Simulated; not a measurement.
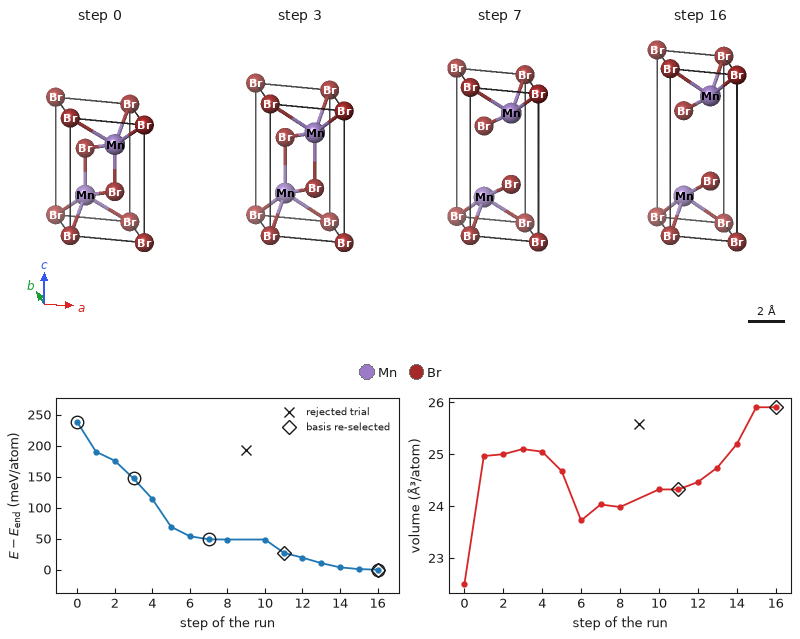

Frames of a relaxation of crystalline Mn₂Br₃ (built on the A-type sesquioxide_164 type) (coarse preliminary run), marked on the history of the run. A ball-and-stick model of the cell of the calculation, seen slightly off an axis.

Case: A-type sesquioxide type (P-3m1, No. 164).

All numbers below come from an electronic-structure code, DFT PBE, scalar-relativistic, plane waves, PAW.

The input:
```yaml
crystal:
  lattice:
    - [4.3701148396, 0.0, 0.0]
    - [-2.1850574198, 3.7846304685, 0.0]
    - [0.0, 0.0, 6.799188824]
  atoms:
    - { symbol: Mn, position: [0.3333333333, 0.6666666667, 0.245], spin: 4.46 }
    - { symbol: Mn, position: [0.6666666667, 0.3333333333, 0.755], spin: 4.46 }
    - { symbol: Br, position: [0.0, 0.0, 0.0] }
    - { symbol: Br, position: [0.3333333333, 0.6666666667, 0.645] }
    - { symbol: Br, position: [0.6666666667, 0.3333333333, 0.355] }
basis:
  ecutwfc: 420
kpoints:
  mp_grid: { grid: [6, 6, 4] }
hamiltonian:
  xc: pbe
scf:
  occupations: { method: gaussian, width: 0.1 }
  lower_state_search: "off"
output:
  forces: true
  stress: true
  eigenvalues: true
  populations: true
magnetization:
  spin_polarized: true
relax:
  adjacent_minimum: "off"
  f_tol: 0.04
  max_steps: 70
  cell: { stress_tol: 0.4 }
```

Run as
```bash
dft run input.yaml --threads 1 --pin off --max-ram 2560MiB --backend cpu --events-out ev --progress --plain --runs-dir out
```

Question: What happens along the run?

Answer: The energy falls by 238 meV per atom in 13 accepted moves (16 points after the start). The largest force component goes from 0.82 to 0.012 eV/Å. Pressure: 4.66 GPa at the start and 0.13 GPa at the end. The line search rejected the trial step at point 9 of the run. At 2 points the geometry stayed and the basis and grid were re-selected for the new cell (energy shift of 21.3 meV per atom at most each time). The largest moves relative to the cell, 0.67 Å, are those of Mn1 and Mn2. Mn2 goes along +c. By element the largest moves are Mn 0.67 Å, Br 0.39 Å. The volume changes by +15.2 %, with a = b 4.370 → 3.937 Å (−9.9 %), c 6.799 → 9.650 Å (+41.9 %). Near-neighbour distances that change, for instance: Mn1–Br4 2.720 → 4.927 Å, Br4–Br5 3.202 → 4.246 Å, Mn1–Br3 3.023 → 2.833 Å, Mn1–Br5 2.632 → 2.639 Å. Bonds break: Mn1–Br4 (2.72 → 4.93 Å), Mn2–Br5 (2.72 → 4.93 Å). Among the angles between lasting bonds that change: Mn1–Br5–Mn1 112.3° → 96.5°, Br5–Mn1–Br5 112.3° → 96.5°, Br3–Mn1–Br5 75.9° → 87.6°. The space group stays P-3m1 (No. 164). From step 0 to 3: Br atoms move most (0.10 Å), volume +11.6 %, energy −91.0 meV per atom. From step 3 to 7: Mn atoms move most (0.41 Å), volume −4.3 %, energy −98.1 meV per atom. From step 7 to 16: Br atoms move most (0.17 Å), volume +7.8 %, energy −49.0 meV per atom.

```tsv
step	E − E(0), meV/atom	largest force component, eV/Å	pressure, GPa	volume, Å³/atom	note
0	0.00	0.8181	4.66	22.491	
1	-47.87	0.2858	-0.18	24.967	
2	-62.36	0.1499	-0.26	25.001	
3	-91.03	0.2475	-0.47	25.101	
4	-124.03	0.3317	-0.82	25.051	
5	-168.95	0.2885	-0.96	24.678	
6	-184.21	0.2885	0.32	23.724	
7	-189.13	0.0951	0.07	24.033	
8	-189.52	0.0303	0.35	23.984	
9	-45.69	1.6979	-5.30	25.592	rejected
10	-189.49	0.0160	-0.32	24.323	
11	-210.82	0.0181	0.87	24.323	same geometry, new basis
12	-218.77	0.0099	0.77	24.465	
13	-227.57	0.0197	0.64	24.744	
14	-234.39	0.0288	0.30	25.195	
15	-237.16	0.0122	0.06	25.907	
16	-238.16	0.0124	0.13	25.907	same geometry, new basis
```

The PBE cell relaxation behind this (5 atoms in its input) needed 6.3 min (wall time) on one thread of Intel Xeon Platinum 8259CL (Skylake/Cascade Lake), with a peak memory of 0.56 GiB. The host was shared with other jobs. The program was a development build.
